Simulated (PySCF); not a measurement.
**CH7O2PSi2: one change and its effect**

System: CH7O2PSi2.
Method of run 1: TDDFT LDA/def2-SVPD, vertical, gas phase, core orbitals frozen in the response (PySCF 2.14.0).

The geometry comes from this level: PBE0-D3(BJ)/def2-SVP. Text and figures count atoms from 1; the logs count them from 0 in places.

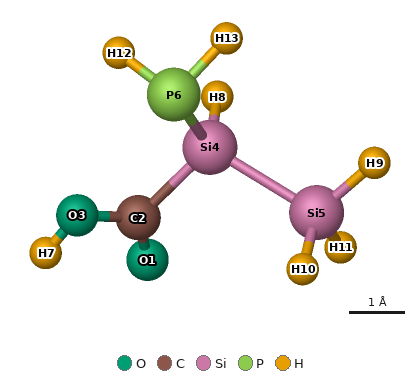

**Figure 1.** The structure as given in the input (ball-and-stick view, seen at a tilt; atoms are numbered from 1 in the order of the input). Bond lengths as drawn: C–O 1.20 to 1.34 Å, C–Si 1.93 Å, H–O 0.97 Å, H–P 1.43 Å, H–Si 1.49 to 1.50 Å, P–Si 2.26 Å and Si–Si 2.34 Å.

**Input file, run 1**
```
{"job": {"kind": "uv", "xc": "LDA", "basis": "def2-SVPD", "ip": true}, "charge": 0, "multiplicity": 1}
O      1.623209    -1.840748     0.784170
C      1.498627    -0.792528     0.206263
O      2.408180    -0.327748    -0.660587
Si    -0.032213     0.364681     0.441746
Si    -1.913778    -0.981982     0.086609
P      0.052558     2.015508    -1.105699
H      3.122398    -0.988482    -0.706092
H      0.034300     0.838436     1.858603
H     -3.151553    -0.146955     0.170293
H     -1.821725    -1.575882    -1.281779
H     -1.972766    -2.070168     1.106013
H      1.121595     2.702474    -0.452782
H     -0.963158     2.786434    -0.457093
```

The first line tells a small driver script what to run in PySCF; the rest is the geometry in Å.

Command:
```bash
OMP_NUM_THREADS=1 python <driver script> task.json out
```

Hardware: 1 CPU thread, shared host.

**Output (run 1)**
```
coarse grid: 12472 points
cycle   1  E = -1107.3760179959  dE =  4.805e-01  |g| = 8.887e-01  |ddm| = 4.465e+00
cycle   2  E = -1106.3376451449  dE =  1.038e+00  |g| = 2.344e+00  |ddm| = 3.329e+00
cycle   3  E = -1107.4591774682  dE = -1.122e+00  |g| = 5.913e-01  |ddm| = 2.831e+00
cycle   4  E = -1107.5259867958  dE = -6.681e-02  |g| = 1.695e-01  |ddm| = 6.756e-01
cycle   5  E = -1107.5309788744  dE = -4.992e-03  |g| = 4.598e-02  |ddm| = 2.168e-01
cycle   6  E = -1107.5315784173  dE = -5.995e-04  |g| = 1.317e-02  |ddm| = 1.090e-01
cycle   7  E = -1107.5316359184  dE = -5.750e-05  |g| = 3.730e-03  |ddm| = 3.306e-02
cycle   8  E = -1107.5316406246  dE = -4.706e-06  |g| = 9.077e-04  |ddm| = 8.613e-03
final grid: 107008 points
cycle   9  E = -1107.6831573256  dE = -2.102e-05  |g| = 2.413e-03  |ddm| = 6.035e-02
cycle  10  E = -1107.6831545294  dE =  2.796e-06  |g| = 4.251e-03  |ddm| = 8.164e-03
cycle  11  E = -1107.6831585596  dE = -4.030e-06  |g| = 9.112e-04  |ddm| = 5.358e-03
cycle  12  E = -1107.6831586330  dE = -7.347e-08  |g| = 6.954e-04  |ddm| = 1.462e-03
cycle  13  E = -1107.6831587331  dE = -1.000e-07  |g| = 1.142e-04  |ddm| = 6.231e-04
cycle  14  E = -1107.6831587367  dE = -3.568e-09  |g| = 2.824e-05  |ddm| = 2.142e-04
cycle  15  E = -1107.6831587369  dE = -2.171e-10  |g| = 6.102e-06  |ddm| = 5.203e-05
converged SCF energy = -1107.6831587369

Static polarisability (au): isotropic 114.506, principal 92.785 119.195 131.537

Singlet excitations
state   eV       nm        f      main configurations
  1   4.4920    276.0   0.00073   H->L 0.73, H-1->L 0.26
  2   4.7711    259.9   0.00182   H-1->L 0.73, H->L 0.26
  3   5.3119    233.4   0.03379   H-2->L 0.84, H->L+1 0.11
  4   5.4401    227.9   0.01663   H->L+1 0.73, H-2->L 0.09, H-1->L+1 0.09
  5   5.5909    221.8   0.01212   H-1->L+1 0.64, H->L+2 0.31
  6   5.6407    219.8   0.01021   H->L+2 0.45, H-1->L+2 0.21, H-1->L+1 0.19
  7   5.8258    212.8   0.02139   H-1->L+2 0.43, H->L+3 0.39
  8   5.8643    211.4   0.03405   H->L+3 0.55, H-1->L+2 0.24
  9   6.0268    205.7   0.01550   H-1->L+3 0.93
 10   6.1787    200.7   0.01344   H->L+4 0.52, H-3->L 0.15, H-2->L+1 0.15

Triplet excitations (Tamm-Dancoff, eV): 4.2010 4.4827 4.9956 5.1860
Vertical ionisation energy (delta-SCF) = 9.2765 eV
Vertical electron affinity (delta-SCF) = -0.3234 eV
```

For run 2 the input was changed thus:
```diff
-"xc": "LDA"
+"xc": "BHandHLYP"
```

How does run 2 compare with run 1?

The total energies belong to different methods, so their difference says nothing on which is more stable or more accurate. The HOMO goes from −6.63 to −8.76 eV. The LUMO goes from −2.24 to 0.10 eV. The dipole moment goes from 1.26 to 1.46 D. The lowest excitation goes from 4.49 to 5.25 eV. The strongest computed line goes from 5.86 to 7.40 eV (the strongest in each run, whichever transition that is). The functional changes from LDA to BHandHLYP. Exact exchange removes part of the self-interaction error of semilocal functionals, which pushes filled and empty levels apart. The SCF takes 13 iterations against 15.

**Output (run 2)**
```
coarse grid: 12472 points
cycle   1  E = -1112.3516672157  dE =  4.747e-01  |g| = 8.203e-01  |ddm| = 4.190e+00
cycle   2  E = -1112.2403293902  dE =  1.113e-01  |g| = 1.164e+00  |ddm| = 1.670e+00
cycle   3  E = -1112.4900159242  dE = -2.497e-01  |g| = 1.507e-01  |ddm| = 9.981e-01
cycle   4  E = -1112.4938653867  dE = -3.849e-03  |g| = 6.551e-02  |ddm| = 2.005e-01
cycle   5  E = -1112.4947134121  dE = -8.480e-04  |g| = 8.114e-03  |ddm| = 7.409e-02
cycle   6  E = -1112.4947355232  dE = -2.211e-05  |g| = 2.249e-03  |ddm| = 1.909e-02
cycle   7  E = -1112.4947376651  dE = -2.142e-06  |g| = 9.784e-04  |ddm| = 7.333e-03
final grid: 107008 points
cycle   8  E = -1112.5925044142  dE = -7.808e-06  |g| = 1.552e-03  |ddm| = 3.141e-02
cycle   9  E = -1112.5925042530  dE =  1.612e-07  |g| = 2.041e-03  |ddm| = 5.153e-03
cycle  10  E = -1112.5925050878  dE = -8.349e-07  |g| = 2.716e-04  |ddm| = 2.036e-03
cycle  11  E = -1112.5925051068  dE = -1.893e-08  |g| = 1.347e-04  |ddm| = 5.152e-04
cycle  12  E = -1112.5925051120  dE = -5.248e-09  |g| = 2.867e-05  |ddm| = 2.816e-04
cycle  13  E = -1112.5925051123  dE = -2.642e-10  |g| = 1.489e-05  |ddm| = 4.987e-05
converged SCF energy = -1112.5925051123

Static polarisability (au): isotropic 103.421, principal 85.688 105.622 118.953

Singlet excitations
state   eV       nm        f      main configurations
  1   5.2471    236.3   0.00275   H-2->L 0.44, H-1->L 0.31
  2   6.4818    191.3   0.03764   H->L+1 0.48, H->L+2 0.25
  3   6.6152    187.4   0.00947   H->L 0.73, H-1->L 0.12
  4   6.9655    178.0   0.05849   H->L+2 0.38, H->L+1 0.26, H-2->L 0.09
  5   7.0172    176.7   0.02947   H-1->L 0.33, H-2->L 0.28
  6   7.0866    175.0   0.07386   H->L+4 0.25, H->L+2 0.12, H-1->L+1 0.10
  7   7.2769    170.4   0.04654   H->L+3 0.60
  8   7.3960    167.6   0.25898   H-1->L+1 0.29, H->L+4 0.17, H->L+6 0.11
  9   7.5304    164.6   0.11080   H-1->L+1 0.23, H-1->L+3 0.19, H-2->L+3 0.13
 10   7.5793    163.6   0.02647   H-2->L+1 0.55, H-1->L+3 0.11

Triplet excitations (Tamm-Dancoff, eV): 4.5962 5.6612 5.7329 5.7922
Vertical ionisation energy (delta-SCF) = 9.7233 eV
```

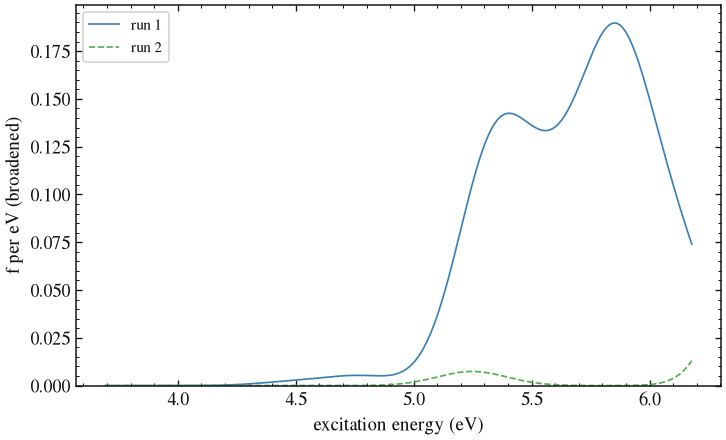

**Figure 2.** Absorption of the two runs from their computed states, each broadened by a Gaussian of 0.35 eV full width; the range ends where the shorter list of states ends.

**The two runs side by side**

| quantity | run 1 | run 2 |
| --- | --- | --- |
| outcome | converged | converged |
| total energy (hartree) | −1107.683159 | −1112.592505 |
| HOMO (eV) | −6.63 | −8.76 |
| LUMO (eV) | −2.24 | 0.10 |
| dipole moment (D) | 1.26 | 1.46 |
| lowest excitation (eV) | 4.49 | 5.25 |
| SCF iterations | 15 | 13 |
| strongest computed line (eV) | 5.86 | 7.40 |
| basis functions | 194 | 194 |
| wall time (shared host) | 2.4 min | 2.9 min |

Hardware used for the timed runs behind this: one thread of Arm Neoverse V1. The machines were shared with other jobs.
